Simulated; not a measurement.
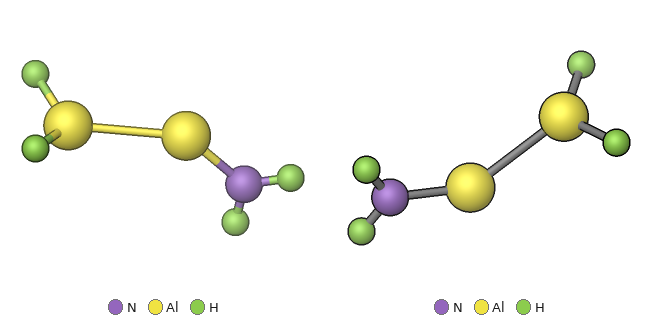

The same structure drawn twice, from different directions.

State: neutral, doublet. The computed structure is the end point of a PBE0-D4/def2-TZVP optimisation. No frequency run is at hand to confirm it as a minimum.

Question: What is the molecular formula?

Answer: Al2H4N, 7 atoms: 2 aluminium, 4 hydrogen and 1 nitrogen.

Question: Count the bonded pairs by element.

Answer: 2 Al–H, 2 N–H, 1 Al–N, 1 Al–Al. Sticks follow a distance rule.

Question: How many sets of symmetry-equivalent atoms are there?

Answer: 6: 1 N, 1 Al, 1 Al, 2 H, 1 H, 1 H.

More results for the same structure follow; atom numbers are the same in all pictures, views and colours differ.

**Charges**

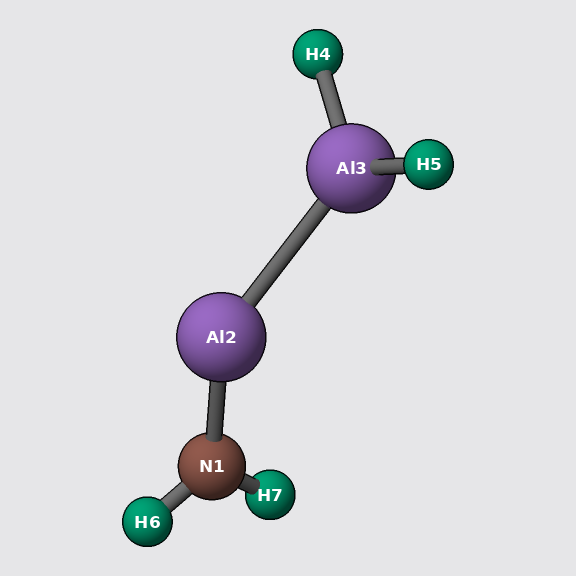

The questions are on Mulliken charges. No frequency run is at hand to confirm it as a minimum. Level of theory: UKS PBE0-D4/def2-TZVP.

List the Mulliken charges.

| atom | value (e) |
| --- | --- |
| N1 | −0.63 |
| Al2 | 0.18 |
| Al3 | 0.18 |
| H4 | −0.10 |
| H5 | −0.10 |
| H6 | 0.24 |
| H7 | 0.24 |

**Dipole moment**

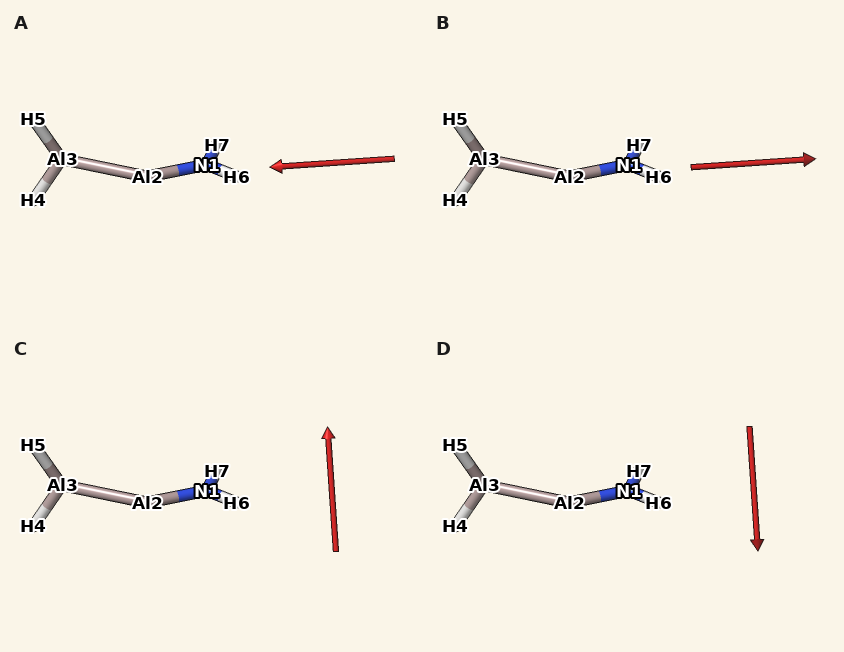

The same molecule four times, each with an arrow. No frequency run is at hand to confirm it as a minimum. Properties computed with UKS PBE0-D4/def2-TZVP.

Question: Which arrow points along the dipole moment, from the negative to the positive end?

Answer: B. The dipole moment is 2.74 D; it points from the side of H4, H5 to the side of H6 (the outermost atoms at the two ends).

**Electronic properties**

No frequency run is at hand to confirm it as a minimum. Properties computed with UKS PBE0-D4/def2-TZVPP.

Question: Estimate the ⟨S²⟩ of the determinant.

Answer: 0.766.

Question: Estimate the dispersion correction.

Answer: −9.3 kJ/mol.

Question: Give the HOMO energy (Kohn–Sham orbital) at this level.

Answer: −4.93 eV.

Mulliken values depend strongly on the basis set and can even reverse the polarity of a bond.

Wall-clock times with 7 atoms in the input: PBE0-D4/def2-TZVPP, 8.1 s; PBE0-D4/def2-TZVP, 81 s. They ran on 2 threads of Intel Xeon Platinum 8259CL. Launch command: `dft run in.yaml --threads 2 --pin off --events-out ev --progress --plain --max-ram 4352MiB`. Each time covers all that its run computed. The hosts were shared with other jobs. The program was a development build.
